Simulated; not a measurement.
# CH$_{6}$BClSn: a changed input and its effect

System: CH$_{6}$BClSn, SMILES ClB[CH2][SnH3].
Method of run A: RKS PBE-D4/def2-TZVPP.

The geometry comes from this level: PBE0-D4/def2-TZVP. Text and figures count atoms from 1; the logs count them from 0 in places.

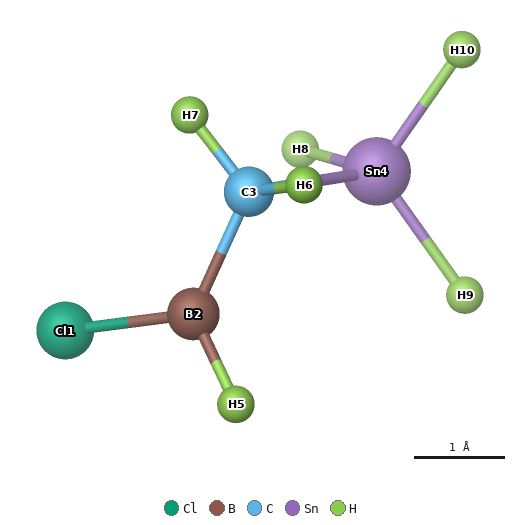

Fig. 1: The structure (ball-and-stick view, seen at a tilt; atoms are numbered from 1 in the order of the input). Sticks mark near contacts.

## Input, run A
```yaml
crystal:
  periodic: [false, false, false]
  atoms:
    - {symbol: Cl, position_ang: [-1.958496, 1.468929, -1.282235]}
    - {symbol: B, position_ang: [-1.218637, 0.952410, 0.231435]}
    - {symbol: C, position_ang: [0.291660, 0.843828, 0.364299]}
    - {symbol: Sn, position_ang: [0.747777, -1.198696, -0.260148]}
    - {symbol: H, position_ang: [-1.974979, 0.634662, 1.099486]}
    - {symbol: H, position_ang: [0.665431, 0.891364, 1.388365]}
    - {symbol: H, position_ang: [0.885224, 1.464611, -0.308146]}
    - {symbol: H, position_ang: [0.540353, -1.319602, -1.945937]}
    - {symbol: H, position_ang: [-0.269182, -2.304109, 0.546407]}
    - {symbol: H, position_ang: [2.373948, -1.484599, 0.169475]}
basis:
  gaussian: {orbitals: def2-TZVPP}
hamiltonian: {xc: pbe, dispersion: d4}
output: {forces: true, orbitals: {seedname: orbitals}}
```

Command:
```bash
dft run in.yaml --threads 4 --pin off --events-out ev --progress --plain --max-ram 10444MiB
```

Hardware: 4 threads of Arm Neoverse V1, 23 GiB of memory available, shared host.

## Output (run A)
```
Functional definition: PBE
  parameter kappa = 0.804
  parameter beta = 0.06672455060314922
  exchange = pbe_x(kappa = kappa, mu = beta*pi^2/3)
  correlation = pbe_c(beta = beta)
1385 factors; their error is unknown
mean field evaluation 1: about -20146.4119 eV, gradient 7.1e1 eV
mean field evaluation 2: about -20110.9677 eV, gradient 1.2e2 eV
mean field evaluation 4: about -20158.4394 eV, gradient 1.0e1 eV
mean field evaluation 8: about -20158.6955 eV, gradient 1.6e-1 eV
mean field evaluation 16: about -20158.6724 eV, gradient 5.8e-4 eV
mean field -20158.67242510 eV, -740.8175475834 hartree, gradient 1.8e-5 eV, S^2 0.000000; 0 other end points of the search recorded, 0 dependent functions left out
the calculation of the forces begins
reference -20158.67247973 eV, -740.8175495912 hartree; 28, 28 occupied and 210, 210 virtual orbitals, 1385 factors
Total energy: -20158.90358823 eV, -740.8260426717 hartree
Atom 0 at    -1.958496     1.468929    -1.282235 Å, force    -0.093416     0.063230    -0.168256 eV/Å
Atom 1 at    -1.218637     0.952410     0.231435 Å, force    -0.002171    -0.026876     0.037246 eV/Å
Atom 2 at     0.291660     0.843828     0.364299 Å, force    -0.076008     0.119337     0.030090 eV/Å
Atom 3 at     0.747777    -1.198696    -0.260148 Å, force     0.006232    -0.087940    -0.020939 eV/Å
Atom 4 at    -1.974979     0.634662     1.099486 Å, force    -0.092089    -0.035594     0.101475 eV/Å
Atom 5 at     0.665431     0.891364     1.388365 Å, force     0.084235    -0.000537     0.189689 eV/Å
Atom 6 at     0.885224     1.464611    -0.308146 Å, force     0.127534     0.106924    -0.127931 eV/Å
Atom 7 at     0.540353    -1.319602    -1.945937 Å, force    -0.023394    -0.005001    -0.166580 eV/Å
Atom 8 at    -0.269182    -2.304109     0.546407 Å, force    -0.098337    -0.105407     0.079644 eV/Å
Atom 9 at     2.373948    -1.484599     0.169475 Å, force     0.167415    -0.028135     0.045561 eV/Å
Dipole moment:     0.328264    -0.108694     0.145544 e Å
```

For run B the input was changed thus:
```diff
-hamiltonian: {xc: pbe, dispersion: d4}
+hamiltonian: {xc: {name: wB97M-V}}
```

What does this change do to the results?

The total energies belong to different models, so their difference says nothing on which is more stable or more accurate. The HOMO goes from −6.93 to −10.40 eV. The LUMO goes from −2.12 to 0.64 eV. On the same kind of shared host run B took about 4.7 times as long.

## Output (run B)
```
Functional definition: wB97M-V
  parameter omega = 0.3/bohr
  parameter cx = 0.15
  parameter cx01 = 1.007
  parameter cx10 = 0.259
  parameter css00 = 0.443
  parameter css04 = -1.437
  parameter css10 = -4.535
  parameter css20 = -3.390
  parameter css43 = 4.278
  parameter cos00 = 1.000
  parameter cos10 = 1.358
  parameter cos20 = 2.924
  parameter cos21 = -8.812
  parameter cos60 = -1.390
  parameter cos61 = 9.142
  parameter b = 6.0
  parameter c = 0.01
  gx(w, u) = 1 - cx + cx01*u + cx10*w
  gss(w, u) = css00 + css04*u^4 + css10*w + css20*w^2 + css43*w^4*u^3
  gos(w, u) = cos00 + cos10*w + (cos20 + cos21*u)*w^2 + (cos60 + cos61*u)*w^6
  exchange = spin_sum(e_x_unif_sr(omega)*gx(b97_w, b97_u_x)) + cx*exact_x_sr(omega) + exact_x_lr(omega)
  correlation = spin_sum(e_c_pw_mod_same_spin*gss(b97_w, b97_u_same))
      + integral(e_c_pw_mod_opposite_spin*gos(b97_w_opposite, b97_u_opposite)) + vv10(b, c)
1445 factors; their error is unknown
335 factors; integrals over basis functions are off by at most 1.2e-5 eV
mean field evaluation 1: about -20159.8308 eV, gradient 4.1e1 eV
mean field evaluation 2: about -20160.9314 eV, gradient 3.4e1 eV
mean field evaluation 4: about -20163.6285 eV, gradient 1.3e0 eV
mean field evaluation 8: about -20163.6858 eV, gradient 3.9e-1 eV
mean field evaluation 16: about -20163.6860 eV, gradient 4.4e-5 eV
mean field -20163.68602917 eV, -741.0017941348 hartree, gradient 4.4e-5 eV, S^2 0.000000; 0 other end points of the search recorded, 0 dependent functions left out
the calculation of the forces begins
reference -20163.68609277 eV, -741.0017964721 hartree; 28, 28 occupied and 210, 210 virtual orbitals, 1445 factors
Total energy: -20163.68609277 eV, -741.0017964721 hartree
Atom 0 at    -1.958496     1.468929    -1.282235 Å, force    -0.032278     0.021443    -0.095762 eV/Å
Atom 1 at    -1.218637     0.952410     0.231435 Å, force    -0.066600    -0.046909     0.200357 eV/Å
Atom 2 at     0.291660     0.843828     0.364299 Å, force     0.114098    -0.061007     0.013406 eV/Å
Atom 3 at     0.747777    -1.198696    -0.260148 Å, force     0.027055    -0.039148    -0.010435 eV/Å
Atom 4 at    -1.974979     0.634662     1.099486 Å, force     0.098652     0.035175    -0.104774 eV/Å
Atom 5 at     0.665431     0.891364     1.388365 Å, force    -0.033867     0.012139    -0.080103 eV/Å
Atom 6 at     0.885224     1.464611    -0.308146 Å, force    -0.061289    -0.026630     0.052767 eV/Å
Atom 7 at     0.540353    -1.319602    -1.945937 Å, force     0.010565     0.010360     0.109697 eV/Å
Atom 8 at    -0.269182    -2.304109     0.546407 Å, force     0.062504     0.075339    -0.051958 eV/Å
Atom 9 at     2.373948    -1.484599     0.169475 Å, force    -0.118840     0.019238    -0.033196 eV/Å
Dipole moment:     0.323613    -0.114142     0.162988 e Å
```

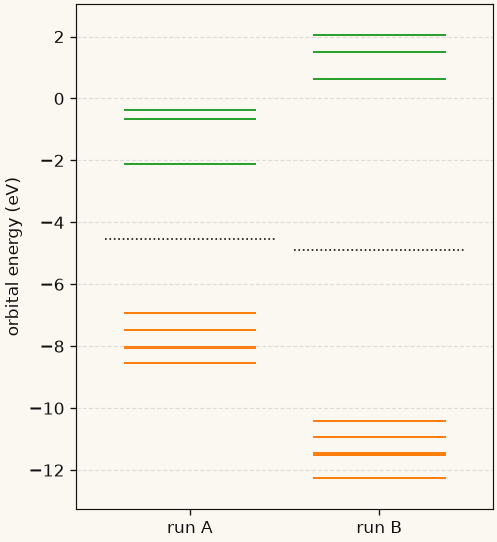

Fig. 2: The five highest filled and three lowest empty orbital energies of the two runs; the dotted lines part filled from empty levels. The HOMO–LUMO gap is 4.80 eV in run A and 11.04 eV in run B.

## The two runs side by side

| quantity | run A | run B |
| --- | --- | --- |
| outcome | converged | converged |
| total energy (hartree) | −740.826043 | −741.001796 |
| HOMO (eV) | −6.93 | −10.40 |
| LUMO (eV) | −2.12 | 0.64 |
| dipole moment (D) | 1.80 | 1.82 |
| largest force (eV/Å) | 0.210 | 0.216 |
| basis functions | 238 | 238 |
| wall time (shared host) | 2.5 s | 12 s |
